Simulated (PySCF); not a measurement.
Input file:

```
{"job": {"kind": "nmr", "xc": "PBE0", "basis": "pcSseg-1"}, "charge": 0, "multiplicity": 1}
Si    -0.299516    -0.588552    -1.841655
O     -0.300479    -0.501563    -0.170730
C      0.282955     0.519849     0.514753
C      0.172757     0.321659     1.990936
O      0.810669     1.436386    -0.045720
H      0.609431     1.178749     2.514219
H      0.696000    -0.604091     2.272922
H     -0.882698     0.193383     2.270976
Cl     1.595092    -0.708886    -2.560381
Cl    -1.282669     0.977679    -2.675956
Cl    -1.303491    -2.310092    -2.238466
```

Command:

```sh
OMP_NUM_THREADS=1 python probes_run.py task.json out
```

Geometry: PBE0-D3(BJ)/def2-SVP.

The calculation used PBE0/pcSseg-1, SCF density, gas phase, non-relativistic in PySCF.

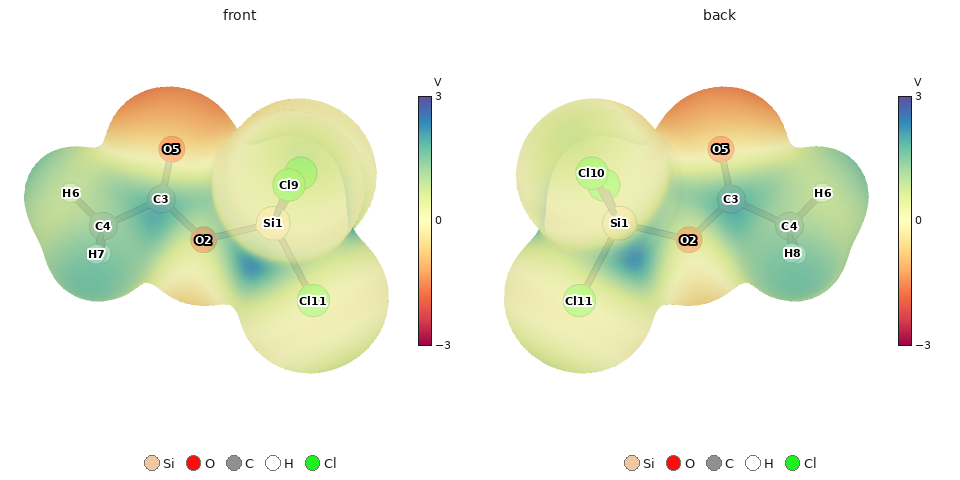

C$_{2}$H$_{3}$Cl$_{3}$O$_{2}$Si. The molecular electrostatic potential painted on the density surface at 0.004 e/bohr³, seen from the front and from behind; the colour scale runs from red (negative) to blue (positive).

Describe the electrostatic potential map.

The most negative region (about −1.5 V) lies over O5, the most positive (about +2.2 V) over Si1. Cl9 shows a σ-hole: about +0.7 V at the tip opposite its bond, against about −0.1 V on its flanks. Cl10 shows a σ-hole: about +0.7 V at the tip opposite its bond, against about −0.1 V on its flanks. Cl11 shows a σ-hole: about +0.7 V at the tip opposite its bond, against about 0.0 V on its flanks. O5 is a likely acceptor of a hydrogen bond.

How polar is the molecule by this calculation?

Its dipole moment is 2.59 D.

Cost: the PBE0/pcSseg-1 NMR shielding run behind this (11 atoms in its input) took 59 s of wall time on one thread of AMD EPYC, with a peak memory of 1.1 GiB. The host was shared with other jobs.
